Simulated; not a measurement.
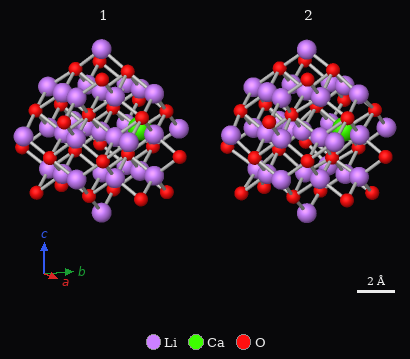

Two geometries of a defect cell of composition Li62CaO32 (cell charge −1), drawn at one scale. One is the start of a relaxation, the other its converged end. The picture is a ball-and-stick view of the atoms within 5.0 Å of the atom that moves most (axes of the cell of the calculation (origin shifted)), seen slightly off an axis.

Theory: DFT, PBEsol, PAW, plane waves. Set-up: plane-wave cutoff 420 eV; k-point mesh 1 × 1 × 1; mesh shifted by (0.25, 0.25, 0.25); collinear spin; atoms relaxed in a fixed cell; force threshold 0.03 eV/Å; at most 80 steps.

### Which geometry has the lower energy?

Structure 2 is the relaxed one. The atoms of the start lie slightly off their symmetric places, so part of the fall in energy undoes that. The atom that moves furthest is a Li atom (0.24 Å roughly along [1 −3 1]). By element the largest moves are Li 0.24 Å, O 0.23 Å, Ca 0.09 Å. The cell doesn't change. Some distances before and after: Li–Li 2.381 → 2.086 Å, Ca–Li 2.248 → 2.519 Å, Li–O 1.966 → 2.233 Å, Li–O 2.004 → 2.269 Å. Among the angles between lasting bonds that change: O–Li–O 110.9° → 128.5°, O–Li–O 110.4° → 125.0°, O–Li–O 110.0° → 97.7°. Over 6 geometry steps the energy falls by 3.296 eV per cell of the calculation. The largest force component goes from 2.3 to 0.014 eV/Å. The program noted that the starting moments weren't kept.

Limits of the set-up: the cell is charged, on a uniform background, and energies carry no finite-size correction.

Run time: the PBEsol relaxation behind this (95 atoms in its input) took 7.9 s on one NVIDIA GB200 GPU, with 8 threads of Arm Neoverse V2. Launch command: `dft run in.yaml --threads 8 --pin off --max-ram 118750MiB --runs-dir r --events-out ev --progress --plain --backend cuda --devices 0, --max-vram 170GiB`. The host was shared, so the time is rough. The program was a development build.
